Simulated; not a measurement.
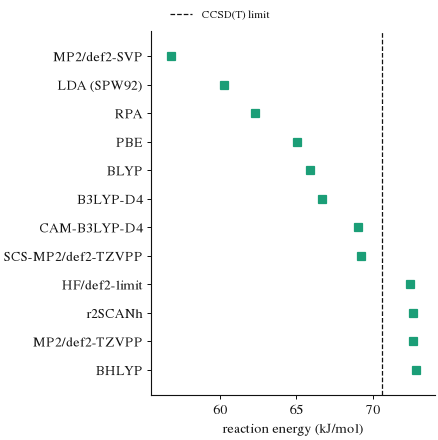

Electronic reaction energy of C₂H₆AlN ([NH2][Al]1[CH2][CH2]1) → C₂H₆AlN (C[CH]1[NH][AlH]1) (SMILES in brackets) at several levels (functionals in def2-TZVPP unless a basis is named), isolated molecules at PBE0-D4 triple-zeta geometries, minima by their frequencies, no zero-point or thermal terms. The line is frozen-core CCSD(T) at the basis limit (MP2 extrapolated from triple and quadruple zeta, plus CCSD(T) less MP2 in a smaller set). RPA holds a correlation term that converges slowly with the basis, so part of the distance to the limit is basis error. No dispersion term is added to PBE, BLYP, r2SCANh and BHLYP. The distance of MP2/def2-SVP, SCS-MP2/def2-TZVPP and MP2/def2-TZVPP to the limit includes basis error.

**What do zero-point energy and temperature add?**

Zero-point change −3.0 kJ/mol; at 298.15 K and 1 bar the CCSD(T) limit plus thermal terms gives an enthalpy of reaction of 66.0 and a free energy of 67.6 kJ/mol (harmonic PBE0-D4 modes, ideal gas).

**Give the values.**

| level | kJ/mol | less CCSD(T) limit |
| --- | --- | --- |
| MP2/def2-SVP | 56.8 | −13.8 |
| LDA (SPW92) | 60.2 | −10.4 |
| RPA | 62.3 | −8.3 |
| PBE | 65.1 | −5.5 |
| BLYP | 65.9 | −4.7 |
| B3LYP-D4 | 66.6 | −4.0 |
| CAM-B3LYP-D4 | 69.0 | −1.6 |
| SCS-MP2/def2-TZVPP | 69.3 | −1.3 |
| HF/def2-limit | 72.4 | 1.8 |
| r2SCANh | 72.6 | 2.0 |
| MP2/def2-TZVPP | 72.6 | 2.0 |
| BHLYP | 72.8 | 2.2 |
| CCSD(T) limit | 70.6 | 0.0 |
